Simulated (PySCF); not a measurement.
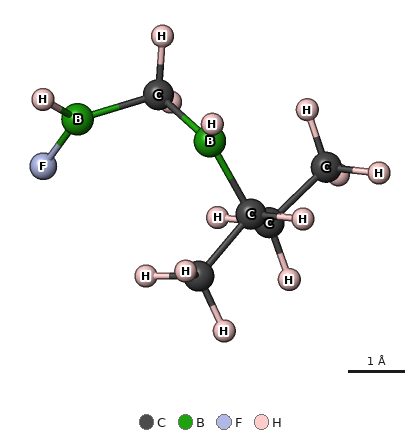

The structure (ball-and-stick view, seen at a tilt). Bond lengths as drawn: B–C 1.56 to 1.57 Å, B–F 1.33 Å, B–H 1.21 to 1.22 Å, C–C 1.52 to 1.54 Å and C–H 1.10 to 1.11 Å.

**C$_{5}$H$_{13}$B$_{2}$F: NMR shielding calculation**

- system: C$_{5}$H$_{13}$B$_{2}$F
- method: GIAO PBE0/pcSseg-1 NMR shielding, non-relativistic, IEF-PCM chloroform (PySCF 2.14.0)

The geometry comes from this level: PBE0-D3(BJ)/def2-SVP. It belongs to a series of runs on one base structure; here: solvent chloroform. Figures and captions count atoms from 1; the log counts them from 0 in places.

### Log
```
coarse grid: 16752 points
cycle   1  E = -347.3713728055  dE =  4.868e-01  |g| = 6.048e-01  |ddm| = 3.777e+00
cycle   2  E = -347.3380175336  dE =  3.336e-02  |g| = 7.701e-01  |ddm| = 1.056e+00
cycle   3  E = -347.4517414508  dE = -1.137e-01  |g| = 7.310e-02  |ddm| = 6.014e-01
cycle   4  E = -347.4525133793  dE = -7.719e-04  |g| = 3.272e-02  |ddm| = 6.454e-02
cycle   5  E = -347.4527251367  dE = -2.118e-04  |g| = 4.100e-03  |ddm| = 2.550e-02
cycle   6  E = -347.4527286354  dE = -3.499e-06  |g| = 1.574e-03  |ddm| = 5.530e-03
final grid: 159896 points
cycle   7  E = -347.5031175552  dE = -7.065e-05  |g| = 9.984e-03  |ddm| = 4.059e-02
cycle   8  E = -347.5031082950  dE =  9.260e-06  |g| = 1.167e-02  |ddm| = 1.930e-02
cycle   9  E = -347.5031437338  dE = -3.544e-05  |g| = 5.288e-04  |ddm| = 1.029e-02
cycle  10  E = -347.5031437885  dE = -5.464e-08  |g| = 2.318e-04  |ddm| = 6.750e-04
cycle  11  E = -347.5031438001  dE = -1.160e-08  |g| = 4.788e-05  |ddm| = 2.065e-04
cycle  12  E = -347.5031438006  dE = -4.883e-10  |g| = 1.422e-05  |ddm| = 4.484e-05
```

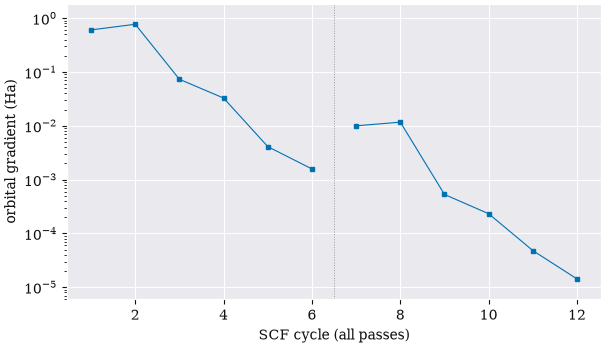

Convergence of the self-consistent field: orbital gradient against the SCF cycle. The dotted line marks the change from a coarse to the final integration grid. The first 6 cycles use a coarse grid, the final grid takes over at cycle 7, and the field converges after 12 cycles in all.

```
converged SCF energy = -347.5031438006

GIAO shielding tensors (ppm)
atom      isotropic    diamagn.    paramagn.     s11        s22        s33       span
  0 C      168.447     247.267     -78.820    155.639    163.480    186.223     30.583
  1 C      155.161     248.259     -93.097    143.976    148.891    172.617     28.641
  2 C      147.293     251.110    -103.816    125.944    145.855    170.081     44.137
  3 C      174.097     249.373     -75.276    160.485    173.217    188.590     28.104
  4 B       16.667     194.191    -177.524    -57.898    -10.012    117.912    175.810
  5 C      141.786     260.282    -118.496     74.421    153.180    197.756    123.335
  6 B       46.044     188.779    -142.735    -19.506     69.111     88.527    108.032
  7 F      180.808     469.295    -288.487     -2.408     73.033    471.798    474.205
  8 H       30.451      31.098      -0.647     25.642     30.585     35.126      9.483
  9 H       30.469      29.629       0.840     26.285     28.388     36.735     10.450
 10 H       30.147      28.269       1.878     25.727     27.054     37.661     11.934
 11 H       29.860      31.780      -1.920     24.984     29.564     35.032     10.048
 12 H       29.551      33.682      -4.131     26.868     28.266     33.521      6.653
 13 H       29.580      33.544      -3.964     24.803     29.307     34.630      9.828
 14 H       30.500      30.421       0.079     26.119     27.625     37.755     11.636
 15 H       31.155      32.054      -0.899     26.326     30.217     36.922     10.596
 16 H       30.040      30.063      -0.023     26.010     27.479     36.631     10.620
 17 H       23.915      31.834      -7.919     19.273     25.714     26.756      7.483
 18 H       28.534      34.570      -6.037     24.880     30.025     30.696      5.816
 19 H       28.446      29.578      -1.133     25.657     27.441     32.240      6.583
 20 H       25.765      27.597      -1.832     23.894     24.559     28.842      4.947
```

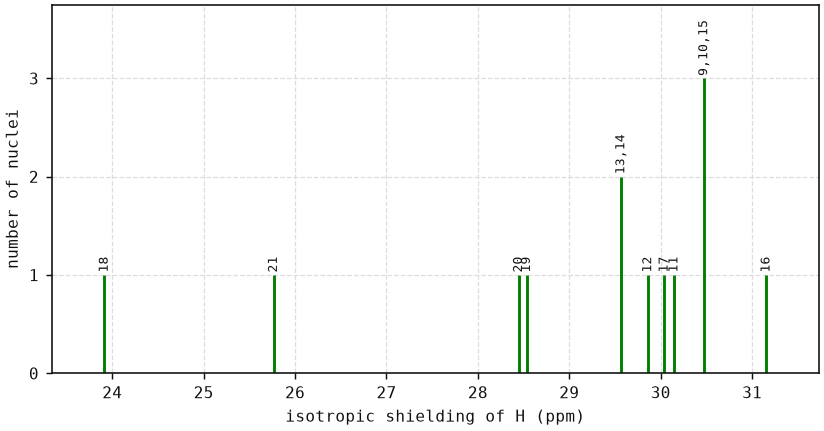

Isotropic shieldings of the hydrogen nuclei in this fixed geometry, labelled by atom number; shielding grows to the right, so chemical shift grows to the left. The least shielded is H18 (23.9 ppm), the most shielded H16 (31.2 ppm).

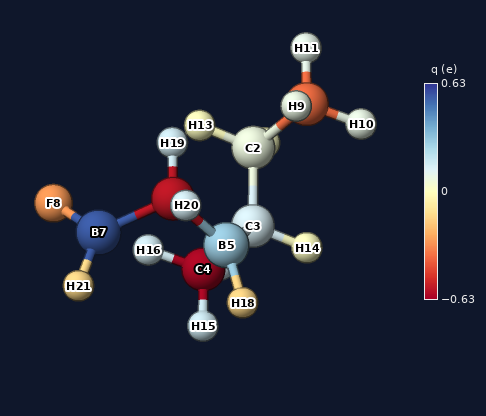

ESP-fitted charges, as the colour of each atom (ball-and-stick view, seen at a tilt; atoms are numbered from 1 in the order of the input). By element: C −0.60 to +0.14, B +0.28 to +0.55, F −0.29 and H −0.14 to +0.16 e.

This output came from the following input.

### Input file
```
{"job": {"kind": "nmr", "xc": "PBE0", "basis": "pcSseg-1", "solvent": "chloroform", "pop": true}, "charge": 0, "multiplicity": 1}
C     -2.271051     0.842513     0.645487
C     -1.478933    -0.410647     0.307113
C     -0.475658    -0.206958    -0.826126
C      0.202473    -1.532455    -1.227123
B      0.740397     0.750307    -0.543233
C      1.331445     1.017396     0.882913
B      2.562002     0.075663     1.030351
F      2.446323    -1.046280     1.733512
H     -1.610432     1.666942     0.960069
H     -2.842636     1.198200    -0.226950
H     -2.987702     0.664778     1.461664
H     -2.178170    -1.221490     0.034571
H     -0.948536    -0.773715     1.205707
H     -1.014431     0.162897    -1.718377
H      0.921283    -1.404352    -2.051884
H      0.742221    -1.982827    -0.377459
H     -0.550008    -2.267695    -1.555807
H      1.338454     1.198978    -1.501117
H      0.614603     0.843769     1.698312
H      1.730939     2.046753     0.891605
H      3.640210     0.278972     0.517005
```

The first line tells a small driver script what to run in PySCF; the rest is the geometry in Å.

Launched with:
```bash
OMP_NUM_THREADS=1 python <driver script> task.json out
```

### Results in brief

| quantity | value |
| --- | --- |
| outcome | converged |
| total energy | −347.503144 hartree |
| HOMO | −8.06 eV |
| LUMO | −1.33 eV |
| dipole moment | 1.20 D |
| isotropic shielding, C | 141.8 to 174.1 ppm |
| isotropic shielding, B | 16.7 to 46.0 ppm |
| isotropic shielding, F | 180.8 ppm |
| isotropic shielding, H | 23.9 to 31.2 ppm |
| hardware | 1 CPU thread, shared host |
| wall time | 69 s |
| peak memory | 1.1 GiB |

Hardware used: one thread of Intel Xeon at 2.7 GHz. The machine was shared with other jobs.
